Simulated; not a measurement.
# Electron bands of MoSi₂As₄ monolayer in an electric field

MoSi₂As₄ monolayer; a = 3.559 Å in the plane. Calculated with the PBE functional (a plane-wave cutoff of 420 eV and 18 × 18 × 1 k-points). The field stands at right angles to the layer. Each panel has its zero at its own valence-band top.

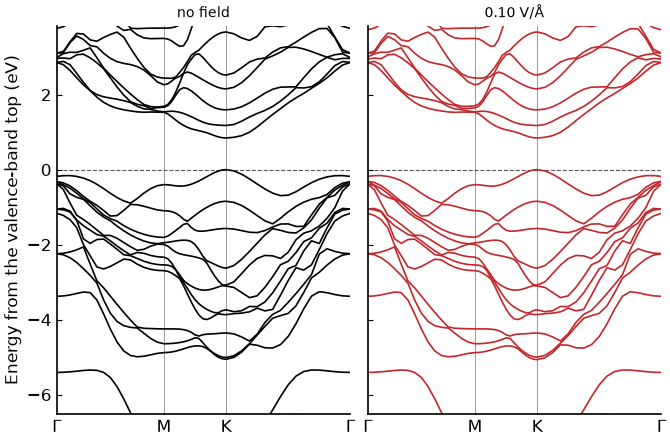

| field | gap on the path (eV) | smallest vertical gap (eV) | valence top | conduction bottom |
| --- | --- | --- | --- | --- |
| no field | 0.84 | 0.84 | K | K |
| 0.10 V/Å | 0.84 | 0.84 | K | K |

The gap on this path changes by less than 0.01 eV. Gaps from PBE tend to fall short of measured ones, often by a third or more. Spin–orbit coupling isn't included.

What the underlying runs cost (PBE-D3(BJ), Si2MoAs4, 7 atoms, k-mesh 18×18×1, cutoff 420 eV), all on 4 threads of Arm Neoverse V2, shared host:

| run | wall time |
| --- | --- |
| SCF, bands and DOS | 27 s |
| SCF and bands | 26 s |
